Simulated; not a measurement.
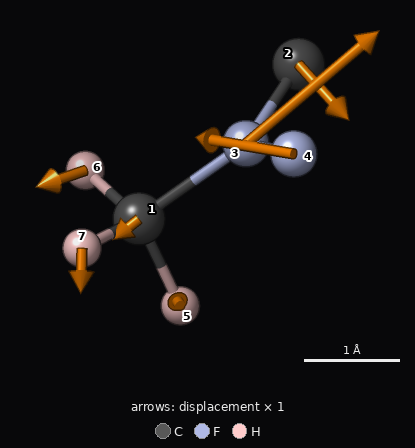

A relaxation of C₂H₃F₂ (charge +1). The starting structure is drawn; orange arrows show the displacements, at their true length. The two geometries are superimposed by the best rigid fit.

The picture is a ball-and-stick view, seen from a free direction.



Level of theory: RKS PBE-D4/def2-SVP.

The input:
```yaml
crystal:
  periodic: [false, false, false]
  atoms:
    - {symbol: C, position_ang: [-0.355979, 0.545929, -0.084839]}
    - {symbol: C, position_ang: [1.464235, -0.675094, 0.790068]}
    - {symbol: F, position_ang: [0.391242, -0.658920, 0.156026]}
    - {symbol: F, position_ang: [0.050965, -1.731217, -0.261576]}
    - {symbol: H, position_ang: [0.035622, 0.948271, -1.039899]}
    - {symbol: H, position_ang: [-0.158733, 1.288460, 0.689996]}
    - {symbol: H, position_ang: [-1.414175, 0.324098, -0.233593]}
basis:
  gaussian: {orbitals: def2-SVP}
total_charge: 1
hamiltonian: {xc: pbe, dispersion: d4}
relax: {f_tol: 0.03, max_steps: 250}
```

Run as
```bash
dft run in.yaml --threads 2 --pin off --events-out ev --progress --plain --max-ram 4352MiB
```

Q: Atoms of which element are displaced furthest, and by how much?

A: Fluorine: up to 1.88 Å, against 0.89 Å for carbon.

Q: What did the optimiser do to the structure, and how much energy did it gain?

A: The atom that moves furthest after the best rigid fit is F3 (1.88 Å). Largest moves by element: F 1.88 Å, C 0.89 Å, H 0.64 Å. Near-neighbour distances that change, for instance: C1–F3 1.438 → 3.660 Å, F3–F4 1.200 → 2.258 Å, C1–F4 2.320 → 1.511 Å, C2–F4 2.054 → 1.727 Å. New bonds form: C1–F4 (2.32 → 1.51 Å). Bonds break: C1–F3 (1.44 → 3.66 Å), F3–F4 (1.20 → 2.26 Å). Among the angles between lasting bonds that change: H5–C1–H7 107.4° → 114.0°, H5–C1–H6 107.5° → 114.1°. Over 33 accepted moves (36 points after the start) the energy falls by 1569.5 kJ/mol. Largest force component: 28 eV/Å at the start, 0.019 eV/Å at the end. The line search rejected the trial steps at points 13, 17, 30 of the run, counted from 0. The forces were under the threshold at step 29 (counted from 0), but the run went on from there. Cost: 36 s on 2 threads of Arm Neoverse V1, with other jobs on the host.
